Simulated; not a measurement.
Input

```
crystal:
  periodic: [false, false, false]
  atoms:
    - {symbol: O, position_ang: [0.697730, 1.229600, 0.518761]}
    - {symbol: Si, position_ang: [-0.000009, 0.000000, -0.000001]}
    - {symbol: O, position_ang: [-0.697731, -1.229610, -0.518760]}
basis:
  gaussian: {orbitals: def2-TZVPP}
hamiltonian: {xc: pbe0, dispersion: d4}
output: {orbitals: {seedname: orbitals}}
```

Command:

```sh
dft run in.yaml --threads 2 --pin off --events-out ev --progress --plain --max-ram 32768MiB --backend cpu
```

Geometry: PBE0-D4/def2-TZVP.

Method: RKS PBE0-D4/def2-TZVPP.

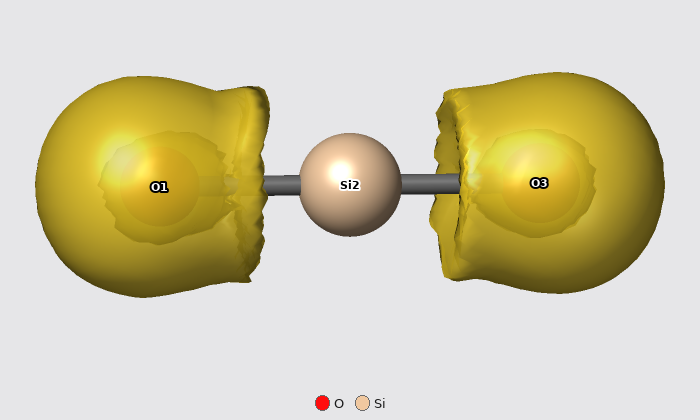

O₂Si (SMILES O=[Si]=O). Isosurface of the ELF at 0.75 (yellow), seen from one side. Only the valence region is drawn (cores and ρ < 0.01 e/Å³ removed).

Question: Describe the localisation domains.

Answer: At this value the surface marks out two regions wrapped around O (its lone pairs, merged into a ring or cap).

Values along some short contacts:
Si–O (1.51 Å): the ELF peaks at about 0.80 in the valence shell of O, 0.6 Å from its nucleus, and is about 0.50 at the midpoint.

Run time: a run of the PBE0-D4/def2-TZVPP single point behind this (3 atoms in its input) took 0.6 s on 2 threads of AMD EPYC 7R13. The host was shared with other jobs. The program was a development build.
